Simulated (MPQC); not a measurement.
# CH4N (SMILES [CH2]N) at 4 levels

Aim: a comparison of 4 runs (UHF/STO-3G, UHF/3-21G, UHF/def2-SVP, UPBE0/def2-SVP) of CH4N. 

The results are computed with MPQC 2.3.1.

### 1 The system as given

CH4N has 6 atoms, charge 0, and is taken as a doublet. As SMILES, `[CH2]N`. The coordinates come from a PBE0-D4/def2-TZVP relaxation. This is one conformer, not always the lowest.

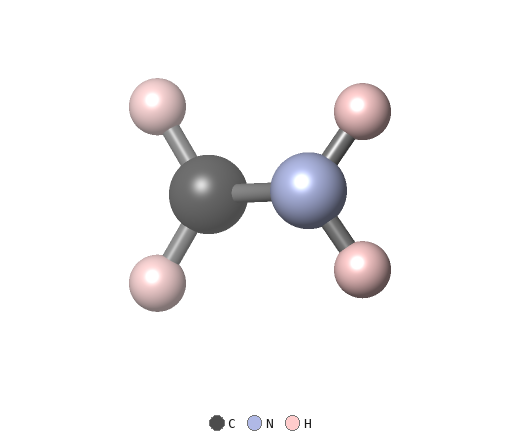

The structure, seen from a chosen angle (carbon dark grey, nitrogen light blue, hydrogen pink).

### 2 Energy and gradient at UHF/STO-3G (run 1)

File run.in:

```
molecule<Molecule>: (
   symmetry = c1
   unit = angstrom
   { atoms geometry } = {
      C  [ -0.319900    -0.571400    -0.195400 ]
      N  [ 0.368400     0.544400     0.254100 ]
      H  [ -1.285500    -0.763000     0.252600 ]
      H  [ 0.275200    -1.412900    -0.523600 ]
      H  [ 1.200400     0.778600    -0.264400 ]
      H  [ -0.196500     1.360300     0.430400 ]
   }
)
basis<GaussianBasisSet>: (
   name = "STO-3G"
   molecule = $:molecule
   basisdir = "."
   puream = yes
)
mpqc: (
   checkpoint = no
   savestate = no
   restart = no
   do_energy = yes
   do_gradient = yes
   optimize = no
   mole<UHF>: (
      molecule = $:molecule
      basis = $:basis
      total_charge = 0
      multiplicity = 2
      memory = 1000000000
      print_evals = yes
      print_npa = yes
      maxiter = 120
      value_accuracy = 1e-08
      guess_wavefunction<UHF>: (
         molecule = $:molecule
         total_charge = 0
         multiplicity = 2
         memory = 1000000000
         value_accuracy = 1e-3
         basis<GaussianBasisSet>: (
            name = "STO-3G"
            molecule = $:molecule
         )
      )
   )
)
```

The basis set STO-3G is read from a file made from the Basis Set Exchange's data (not shown).

Launch:

```
$ mpqc -o run.out run.in
```

The log of the run:

```text
MPQC: Massively Parallel Quantum Chemistry
[...]
      USCF::init: total charge = 0
[...]
      iter     1 energy =  -93.0544055739 delta = 4.33178e-01
[...]
  <S^2>      = 0.758532
  total scf energy =  -93.3937420418
[...]
Value of the MolecularEnergy:  -93.3937420418
  Gradient of the MolecularEnergy:
      1    0.0234330156
      2    0.0290753872
      3    0.0229878280
      4   -0.0211646961
      5   -0.0139237824
      6   -0.0309085284
      7   -0.0008098158
      8    0.0017845307
      9   -0.0022233157
     10   -0.0001247282
     11    0.0014711949
     12   -0.0025557893
[...]
      symmetry = c1
[...]
      nbasis = 14
[...]
    nalpha = 9
    nbeta = 8
[...]
```

It took 0.2 s on 1 thread of Arm Neoverse V2, shared host.

### 3 Energy and forces at UHF/3-21G (run 2)

File run.in:

```
% emacs should use -*- KeyVal -*- mode
molecule<Molecule>: (
    symmetry = c1
    unit = bohr
    { atoms geometry } = {
        C  [ -0.60452339  -1.07978951  -0.36925248 ]
        N  [ 0.69617510   1.02876690   0.48017941 ]
        H  [ -2.42924293  -1.44186103   0.47734482 ]
        H  [ 0.52005263  -2.66999404  -0.98946060 ]
        H  [ 2.26842724   1.47134076  -0.49964359 ]
        H  [ -0.37133118   2.57059445   0.81333812 ]
    }
)
basis<GaussianBasisSet>: (
    name = "3-21G"
    molecule = $:molecule
    basisdir = "."
    puream = yes
)
mpqc: (
    checkpoint = no
    savestate = no
    restart = no
    do_energy = yes
    do_gradient = yes
    optimize = no
    mole<UHF>: (
        molecule = $:molecule
        basis = $:basis
        total_charge = 0
        multiplicity = 2
        memory = 1000000000
        print_evals = yes
        print_npa = yes
        maxiter = 120
        value_accuracy = 1e-08
        guess_wavefunction<UHF>: (
            molecule = $:molecule
            total_charge = 0
            multiplicity = 2
            memory = 1000000000
            value_accuracy = 1e-3
            basis<GaussianBasisSet>: (
                name = "STO-3G"
                molecule = $:molecule
            )
        )
    )
)
```

The basis set 3-21G is read from a file made from the Basis Set Exchange's data (not shown).

Launch:

```
$ mpqc run.in > run.out
```

The log of the run:

```text
MPQC: Massively Parallel Quantum Chemistry
[...]
      USCF::init: total charge = 0
[...]
      iter     1 energy =  -93.0544055066 delta = 4.33178e-01
[...]
  <S^2>      = 0.759356
  total scf energy =  -94.0617087642
[...]
Value of the MolecularEnergy:  -94.0617087642
  Gradient of the MolecularEnergy:
      1    0.0123004463
      2    0.0226121478
      3    0.0059701574
      4   -0.0090202851
      5   -0.0251807776
      6    0.0029288502
      7   -0.0061638344
      8    0.0002438476
      9    0.0022205278
     10    0.0042536665
     11   -0.0041125836
     12   -0.0029530207
[...]
      symmetry = c1
[...]
      nbasis = 26
[...]
    nalpha = 9
    nbeta = 8
[...]
```

It took 0.46 s on 1 thread of Arm Neoverse V2, shared host.

### 4 Energy and gradient at UHF/def2-SVP (run 3)

File job.in:

```
% emacs should use -*- KeyVal -*- mode
molecule<Molecule>: (
  symmetry = c1
  unit = angstrom
  { atoms geometry } = {
    C  [ -0.319900 -0.571400 -0.195400 ]
    N  [ 0.368400 0.544400 0.254100 ]
    H  [ -1.285500 -0.763000 0.252600 ]
    H  [ 0.275200 -1.412900 -0.523600 ]
    H  [ 1.200400 0.778600 -0.264400 ]
    H  [ -0.196500 1.360300 0.430400 ]
  }
)
basis<GaussianBasisSet>: (
  name = "def2-SVP"
  molecule = $:molecule
  basisdir = "."
  puream = yes
)
mpqc: (
  checkpoint = no
  savestate = no
  restart = no
  do_energy = yes
  do_gradient = yes
  optimize = no
  mole<UHF>: (
    molecule = $:molecule
    basis = $:basis
    total_charge = 0
    multiplicity = 2
    memory = 1000000000
    print_evals = yes
    print_npa = yes
    maxiter = 120
    value_accuracy = 1e-08
    guess_wavefunction<UHF>: (
      molecule = $:molecule
      total_charge = 0
      multiplicity = 2
      memory = 1000000000
      value_accuracy = 1e-3
      basis<GaussianBasisSet>: (
        name = "STO-2G"
        molecule = $:molecule
      )
    )
  )
)
```

The basis set def2-SVP is read from a file made from the Basis Set Exchange's data (not shown).

Launch:

```
$ mpqc job.in > job.out
```

The log of the run:

```text
MPQC: Massively Parallel Quantum Chemistry
[...]
      USCF::init: total charge = 0
[...]
      iter     1 energy =  -90.3057316636 delta = 4.31525e-01
[...]
  <S^2>      = 0.760396
  total scf energy =  -94.5231345628
[...]
Value of the MolecularEnergy:  -94.5231345628
  Gradient of the MolecularEnergy:
      1    0.0031500634
      2    0.0015611429
      3    0.0052068432
      4   -0.0056707858
      5   -0.0102067983
      6   -0.0028728693
      7   -0.0000029248
      8    0.0011685370
      9   -0.0010058861
     10    0.0000272719
     11    0.0011347942
     12   -0.0010136351
[...]
      symmetry = c1
[...]
      nbasis = 48
[...]
    nalpha = 9
    nbeta = 8
[...]
```

Wall time 3.3 s (1 thread of Arm Neoverse V2, shared host); peak memory 0.16 GiB.

### 5 Energy and gradient at UPBE0/def2-SVP (run 4)

File run.in:

```
% emacs should use -*- KeyVal -*- mode
molecule<Molecule>: (
    symmetry = c1
    unit = angstrom
    { atoms geometry } = {
        C  [ -0.319900    -0.571400    -0.195400 ]
        N  [ 0.368400     0.544400     0.254100 ]
        H  [ -1.285500    -0.763000     0.252600 ]
        H  [ 0.275200    -1.412900    -0.523600 ]
        H  [ 1.200400     0.778600    -0.264400 ]
        H  [ -0.196500     1.360300     0.430400 ]
    }
)
basis<GaussianBasisSet>: (
    name = "def2-SVP"
    molecule = $:molecule
    basisdir = "."
    puream = yes
)
mpqc: (
    checkpoint = no
    savestate = no
    restart = no
    do_energy = yes
    do_gradient = yes
    optimize = no
    mole<UKS>: (
        molecule = $:molecule
        basis = $:basis
        total_charge = 0
        multiplicity = 2
        memory = 1000000000
        print_evals = yes
        print_npa = yes
        maxiter = 120
        value_accuracy = 1e-08
        functional<SumDenFunctional>: (
            a0 = 0.25
            coefs = [ 0.75 1 ]
            funcs: [ <PBEXFunctional>: () <PBECFunctional>: () ]
        )
        integrator<RadialAngularIntegrator>: ( grid = xfine )
        guess_wavefunction<UHF>: (
            molecule = $:molecule
            total_charge = 0
            multiplicity = 2
            memory = 1000000000
            value_accuracy = 1e-3
            basis<GaussianBasisSet>: (
                name = "STO-3G"
                molecule = $:molecule
            )
        )
    )
)
```

The basis set def2-SVP is read from a file made from the Basis Set Exchange's data (not shown).

Launch:

```
$ mpqc run.in > run.out
```

The log of the run:

```text
MPQC: Massively Parallel Quantum Chemistry
[...]
      USCF::init: total charge = 0
[...]
      iter     1 energy =  -93.0544055739 delta = 4.33178e-01
[...]
  Integrated electron density error = -0.000555535945
  iter     1 energy =  -94.8729283771 delta = 1.11102e-01
  Integrated electron density error = -0.000595243412
  iter     2 energy =  -95.0027884277 delta = 1.86819e-02
[...]
  Integrated electron density error = -0.000000038044
  iter    21 energy =  -95.0149113353 delta = 3.44245e-08
  Integrated electron density error = -0.000000038044
  iter    22 energy =  -95.0149113353 delta = 2.25929e-08
  Integrated electron density error = -0.000000038043
  iter    23 energy =  -95.0149113353 delta = 1.27920e-08
[...]
  <S^2>      = 0.753418
  total scf energy =  -95.0149113353
[...]
  Integrated electron density error = -0.000000038138
  Total Gradient:
[...]
Value of the MolecularEnergy:  -95.0149113353
  Gradient of the MolecularEnergy:
      1   -0.0019943247
      2   -0.0067080793
      3    0.0017788946
      4    0.0010997116
      5    0.0055435613
      6   -0.0024414095
      7    0.0065783704
      8    0.0016946337
      9   -0.0032563826
     10   -0.0039253340
     11    0.0060458912
     12    0.0019734029
[...]
        symmetry = c1
[...]
        nbasis = 48
[...]
      nalpha = 9
      nbeta = 8
[...]
```

Wall time 40 s (1 thread of Arm Neoverse V2, shared host); peak memory 0.17 GiB.

### 6 The series

| run | level | starting guess | integration grid | energy (Eh) | ⟨S²⟩ | largest force (eV/Å) | wall time |
| --- | --- | --- | --- | --- | --- | --- | --- |
| 1 | UHF/STO-3G | STO-3G | – | -93.393742 | 0.759 | 2.255 | 0.2 s |
| 2 | UHF/3-21G | STO-3G | – | -94.061709 | 0.759 | 1.384 | 0.46 s |
| 3 | UHF/def2-SVP | STO-2G | – | -94.523135 | 0.760 | 0.618 | 3.3 s |
| 4 | UPBE0/def2-SVP | STO-3G | xfine | -95.014911 | 0.753 | 0.387 | 40 s |

### 7 Outcome

```
                       quantity         value
            run 4: total energy  -95.01491 Eh
                    run 4: ⟨S²⟩         0.753
run 4: largest force on an atom    0.387 eV/Å
```

In run 1 the basis is minimal, so the values are rough. All runs together took 44 s, the longest 40 s.
